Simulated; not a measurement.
**Al$_{2}$NH$_{7}$O: nudged elastic band (part 2 of 2)**

Al$_{2}$NH$_{7}$O; RHF/6-31G*. The run did not end well. It belongs to a series of runs on one base structure; here: band between the two ends.

Geometry of the input (Å):
```
Al -0.0311  0.1128  0.2698
H  -0.3383  -1.1726  1.1515
H  1.3201  0.2423  -0.5553
N  -1.5943  0.6567  -0.7987
H  -2.3542  -0.0013  -0.7762
H  -1.3886  0.8298  -1.7675
O  -0.4210  1.6834  1.1981
Al -1.9150  2.2880  0.2583
H  -3.2358  2.1726  1.1337
H  -1.5895  3.6018  -0.5732
H  0.0031  2.0547  1.9581
```

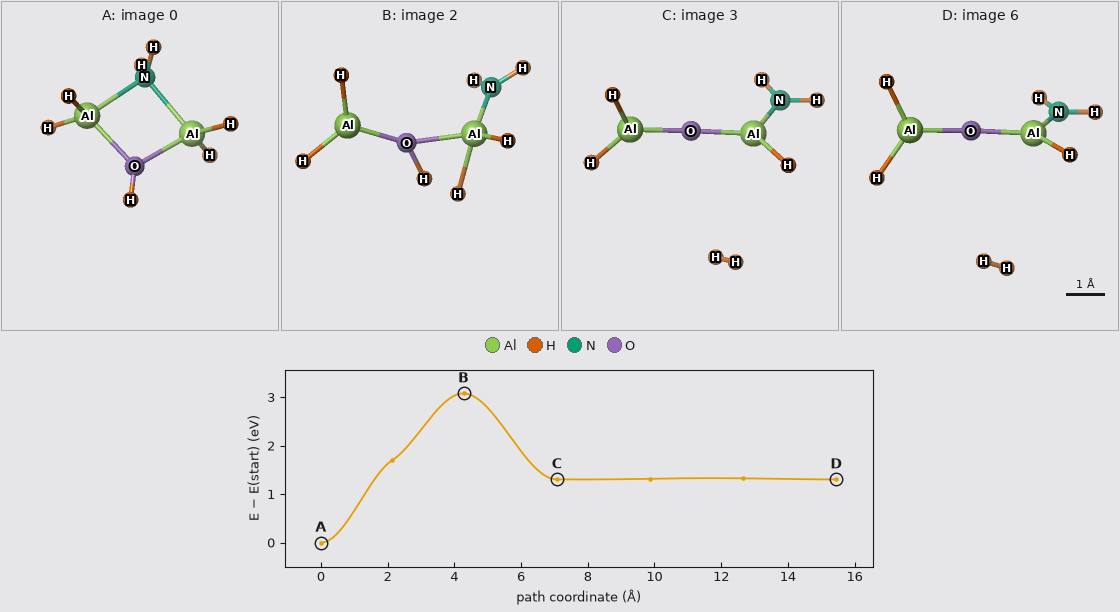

**Figure 1.** Images of the last band (counted from 0; ball-and-stick, seen at a tilt) above the energy along the path; the line is a cubic interpolation that uses the forces. The highest image is number 2, 3.080 eV above the start and 1.776 eV above the end (the climbing image); the end lies 1.304 eV above the start. The path is 15.45 Å long. The band had not converged after 60 iterations.

```
Unfinished report: {"positions_ang":[[-0.22206517947980886,0.3639225842015493,-0.09623405703057948],[-0.5853298057460035,-0.20461930873314982,1.5884937469797986],[1.3348802434229274,0.53255267507574,-0.30843619377943615],[-1.184789415455839,-0.4384296225217171,-1.3611890981302048],[-2.1598099657084604,-0.6482708610404615,-1.3242872691953054],[-0.773674982415875,-0.8728173388707394,-2.160858125662987],[-1.069240413755015,1.73631807087724,0.7828234256960603],[-1.7779813706823462,3.2946564668016367,0.9110636386499978],[-2.5200002507714765,3.6417135890044667,2.2566755132810696],[-1.6410100807723778,4.276956794020148,-0.31198882377939324],[-0.9454817686357261,0.7861169511852888,1.5224372429709796]],"unchecked":["starts","cluster_reference","orbital_swaps","neighbouring_geometries","increment"],"mean_field":{"relativity":"none","state":{"energy":{"ev":-16795.526999613674,"hartree":-617.2242328187149},"converged":true,"gradient_ev":8.668910865429073e-6,"stability":{"kind":"minimum","curvature_ev":40.35754430587703},"curvature_floor_ev":0.00030000000000000003,"spin_squared":-1.0658141036401503e-14},"others":[],"fillings":{"estimated":0,"unestimated":0,"tried":0,"untried":0,"excluded_magnetic_sites":0},"n_dropped_functions":0,"n_trapped_functions":0,"passes":{"evaluations":3,"products":22},"factors":{"origin":"Cholesky decomposition","count":881,"bound_ev":0.0004634469929772335},"gradient_stop_ev":0.00009,"reference_kind":"stationary","symmetry":{"irreps":["A"],"axes":[[0.9969404685460383,-0.05895010735063326,0.051328228281857215],[0.06179029419712284,0.996537806062624,-0.055626977546197304],[-0.047871303703143915,0.058628371384858935,0.997131411776061]],"occupied":[{"A":24},{"A":24}]},"held":{"pivots":881,"left_out":1,"joined":0},"density_repulsion":{"missed_ev":0.0000456968216683414,"excess_ev":7.570472437551311e-10,"most_excess_ev":0.0001296,"are_drawn_again":false,"n_first_factors":881,"energy_change_ev":0.0,"n_dropped_ends":0}},"factors":{"origin":"Cholesky decomposition","count":881,"bound_ev":0.0004634469929772335},"n_frozen":0,"n_occupied":[24,24],"n_virtual":[58,58],"reference":{"ev":-16795.526999613674,"hartree":-617.2242328187149},"total":{"ev":-16795.526999613674,"hartree":-617.2242328187149},"forces_ev_per_angstrom":[[-0.005214462956277168,0.0018183741651152474,0.008606154565287351],[0.00864196909575599,0.007989916062063668,0.0030303638820319188],[-0.0007561640045635373,0.0017105951454367118,0.0012827547614211873],[0.0019566935498883374,-0.0011903884819562706,-0.0012290309345831855],[0.00014735806296014677,0.00033764123784601335,0.0006235435961297254],[0.00016107574864974135,0.000010471786560989398,-0.00009979658768456806],[-0.013121953763477934,0.007047200767890777,-0.014277394413189193],[0.017383707454446447,0.0058476305485280575,0.006632275488011045],[-0.0017523175459375289,-0.0010799670836648043,-0.0005291287711505667],[-0.0036023552154744354,-0.000844309643924946,-0.0018687889998155029],[-0.0038435504241606413,-0.021647164504623916,-0.0021709525861223055]],"charge_distribution":{"dipole_moment_e_ang":[-0.3508454017148672,0.2428962510734871,0.019407722344186595],"mulliken_charges_e":[0.9567863510322194,-0.28381898766784674,-0.19958716280570665,-1.0928603168731232,0.350976875131224,0.3595207344613658,-1.0183160260267616,0.8849872417600189,-0.16498707204086038,-0.15819267910003632,0.36549104212950245],"lowdin_charges_e":[0.1080594270321189,-0.14646224073912406,-0.12818128641668158,-0.5208487344598334,0.23442544023562062,0.23868291906744488,-0.3066821738655605,0.38223189895579424,-0.10860967960964185,-0.10344102574791725,0.35082545554778]},"n_threads":1,"memory_gib":1.7045454550534487,"seconds":{"hamiltonian":1.772090188,"orbitals":0.0,"second_order":0.0,"solver_start":0.0,"cycles":0.0,"cycle":0.0,"perturbative":0.0,"full_ci_increment":0.0,"forces":0.0}}
this run last wrote the band of iteration 60 to [file]
Error: NEB band did not converge after 60 iterations: max|band force component| = 1.45e-1 eV/Å (threshold 5.0e-2); raise `neb.max_iterations` in a new run, which can start from the last band evaluated (`neb.initial_path`, with `crystal.atoms` and `neb.final_atoms` set to its first and last images), add images, or start from endpoints closer to local minima. Where this run's directory can be resumed (`checkpoint.write`), a resume goes on for up to `neb.max_iterations` more; to start a new run from the last band, take its images' positions from the `neb_iteration` event of iteration 60 (`data.images[].positions_ang`), in the event stream of the run that computed that iteration (not this run's, if it was resumed behind it). With `checkpoint.write`, `steps/00-neb/state/checkpoint.json` in the run directory holds the last saved band, under `neb.evaluated.images[].positions_ang` (a band under a hybrid functional on support functions is neither saved nor resumed: `neb.initial_path` says where its path is): check the last entry of `neb.iterations` there, which is earlier than 60 if that iteration was not saved or its write failed. If the band's step has no `state` directory and holds `state.next`, a write was cut short, and the file is under `state.next` instead (behind a loss of power it can be under `state.prev`)
this run wrote the band of iteration 60 to [file] as well, whether or not its events were kept: a new run's `neb.initial_path` can list its `images[].positions_ang`
a run's events are kept only if it was started with --events-out <file>, and are in that file
```

The last band as extended XYZ (Å, eV, eV/Å)
```
11
Properties=species:S:1:pos:R:3:forces:R:3 image=0 energy=-16798.60678
Al   -0.0311    0.1128    0.2698   -0.0001  -0.0008   0.0000
H    -0.3383   -1.1726    1.1515   -0.0002  -0.0004  -0.0005
H     1.3201    0.2423   -0.5553   -0.0002   0.0009   0.0001
N    -1.5943    0.6567   -0.7987    0.0017   0.0009   0.0014
H    -2.3542   -0.0013   -0.7762   -0.0007  -0.0006  -0.0006
H    -1.3886    0.8298   -1.7675   -0.0004  -0.0004   0.0001
O    -0.4210    1.6834    1.1981   -0.0006  -0.0002   0.0005
Al   -1.9150    2.2880    0.2583   -0.0008  -0.0003   0.0001
H    -3.2358    2.1726    1.1337   -0.0004   0.0002  -0.0003
H    -1.5895    3.6018   -0.5732    0.0008  -0.0001   0.0004
H     0.0031    2.0547    1.9581    0.0008   0.0008  -0.0013
11
Properties=species:S:1:pos:R:3:forces:R:3 image=1 energy=-16796.90542
Al   -0.0663    0.1685    0.0764    0.0282  -0.0432   0.0578
H    -0.1733   -0.8239    1.3343    0.0616  -0.1462  -0.0479
H     1.3443    0.5439   -0.5614    0.0034  -0.0233  -0.0242
N    -1.4639    0.1331   -1.1231   -0.0599   0.1300   0.0554
H    -2.2083   -0.5236   -0.9820   -0.0099   0.0377   0.0665
H    -1.2147    0.0792   -2.0938   -0.0904   0.2119   0.0231
O    -0.6388    1.7177    1.1241    0.1034  -0.0185   0.0729
Al   -1.8622    2.8744    0.5949   -0.0092  -0.0770  -0.0867
H    -2.9315    3.0919    1.7359   -0.1007  -0.1089  -0.1454
H    -1.6043    3.8306   -0.6142    0.0459  -0.0982  -0.0859
H    -0.7256    1.3764    2.0074    0.0275   0.1358   0.1143
11
Properties=species:S:1:pos:R:3:forces:R:3 image=2 energy=-16795.52700
Al   -0.2221    0.3639   -0.0962   -0.0052   0.0018   0.0086
H    -0.5853   -0.2046    1.5885    0.0086   0.0080   0.0030
H     1.3349    0.5326   -0.3084   -0.0008   0.0017   0.0013
N    -1.1848   -0.4384   -1.3612    0.0020  -0.0012  -0.0012
H    -2.1598   -0.6483   -1.3243    0.0001   0.0003   0.0006
H    -0.7737   -0.8728   -2.1609    0.0002   0.0000  -0.0001
O    -1.0692    1.7363    0.7828   -0.0131   0.0070  -0.0143
Al   -1.7780    3.2947    0.9111    0.0174   0.0058   0.0066
H    -2.5200    3.6417    2.2567   -0.0018  -0.0011  -0.0005
H    -1.6410    4.2770   -0.3120   -0.0036  -0.0008  -0.0019
H    -0.9455    0.7861    1.5224   -0.0038  -0.0216  -0.0022
11
Properties=species:S:1:pos:R:3:forces:R:3 image=3 energy=-16797.30071
Al   -0.3930    0.7488   -0.6530   -0.0056  -0.0183   0.0096
H    -0.6492   -0.2838    2.8422   -0.0014   0.0001   0.0040
H     1.1469    0.5170   -0.3996    0.0020   0.0048  -0.0061
N    -1.2853   -0.4159   -1.6436    0.0066   0.0000  -0.0049
H    -2.2602   -0.3782   -1.8541    0.0011   0.0029  -0.0020
H    -0.8711   -1.2197   -2.0672   -0.0029  -0.0010   0.0011
O    -1.1874    2.0845    0.0040    0.0007   0.0173  -0.0040
Al   -1.8334    3.4915    0.6627   -0.0061  -0.0017  -0.0054
H    -2.7009    3.4038    1.9832    0.0052  -0.0016   0.0029
H    -1.5705    4.8758   -0.0577   -0.0012   0.0028   0.0006
H     0.0596   -0.3558    2.6815    0.0016  -0.0053   0.0043
11
Properties=species:S:1:pos:R:3:forces:R:3 image=4 energy=-16797.28859
Al   -0.4396    0.7263   -0.6790    0.0356   0.0509  -0.0242
H     0.2146   -0.3739    2.9027   -0.0053  -0.0008   0.0073
H     0.9787    0.2721   -0.1618    0.0107  -0.0064   0.0130
N    -1.3687   -0.3668   -1.7134   -0.0666  -0.0140  -0.0281
H    -1.0600   -1.2702   -2.0059    0.0186   0.0073   0.0121
H    -2.2813   -0.1821   -2.0745    0.0153  -0.0025  -0.0067
O    -1.0673    2.2380   -0.2618   -0.0167  -0.0357   0.0494
Al   -1.8303    3.5495    0.4680   -0.0038  -0.0142  -0.0058
H    -3.1097    3.2832    1.3625   -0.0001   0.0108   0.0085
H    -1.2690    5.0117    0.2549    0.0077   0.0033  -0.0196
H    -0.3119   -0.4198    3.4069    0.0046   0.0013  -0.0060
11
Properties=species:S:1:pos:R:3:forces:R:3 image=5 energy=-16797.27921
Al   -0.2998    0.9581   -0.8407    0.0714  -0.0156  -0.0628
H    -0.5874   -0.8769    2.2794    0.0011  -0.0002   0.0024
H     1.2285    1.0018   -1.2302   -0.0031   0.0022   0.0033
N    -1.2213   -0.5295   -1.1096   -0.1451   0.1195   0.0889
H    -0.8778   -1.3722   -1.5168    0.0548  -0.0244  -0.0085
H    -2.1965   -0.6127   -0.9064    0.0350  -0.0616  -0.0289
O    -1.0700    2.3081   -0.1817    0.0057  -0.0463   0.0472
Al   -1.8302    3.6408    0.5086   -0.0147   0.0696  -0.1125
H    -3.4073    3.7484    0.4355   -0.0118  -0.0129   0.0349
H    -0.9650    4.7894    1.1671    0.0100  -0.0245   0.0429
H    -0.3178   -0.5871    2.8934   -0.0033  -0.0058  -0.0069
11
Properties=species:S:1:pos:R:3:forces:R:3 image=6 energy=-16797.30258
Al   -0.4768    0.8329   -0.8955   -0.0021   0.0036  -0.0003
H     0.1959   -0.4968    2.7229    0.0013   0.0002  -0.0004
H     1.0708    0.8869   -1.1991   -0.0010  -0.0005   0.0008
N    -1.3993   -0.5964   -1.3843    0.0017   0.0025   0.0002
H    -1.0004   -1.3854   -1.8485    0.0009  -0.0016   0.0020
H    -2.3770   -0.7378   -1.2417   -0.0030   0.0008  -0.0019
O    -1.2494    2.1212   -0.1260    0.0023  -0.0033   0.0011
Al   -1.8951    3.4703    0.6448    0.0009  -0.0009  -0.0011
H    -2.4981    4.6475   -0.2237   -0.0001  -0.0004  -0.0002
H    -1.8919    3.5330    2.2263   -0.0005  -0.0008  -0.0002
H    -0.0232    0.1927    2.8233   -0.0004   0.0004   0.0000
```

What the run reported

```tsv
quantity	value
outcome	not converged
highest image above the start (band not converged)	3.080 eV
highest image above the end	1.776 eV
hardware	1 thread of AMD EPYC (Zen 3), 32 GiB of memory available, shared host
wall time	8.7 min
peak memory	0.17 GiB
```

What went wrong

The run did not converge: “NEB band did not converge after 60 iterations: max|band force component| = 1.45e-1 eV/Å (threshold 5.0e-2); raise `neb.max_iterations` in a new run, which can start from the last band evaluated (`neb.initial_path`, with `crystal.atoms` and `neb.final_atoms` set to its first and last images), add images, or start from endpoints closer to local minima …” Its last values aren't those of a finished run.
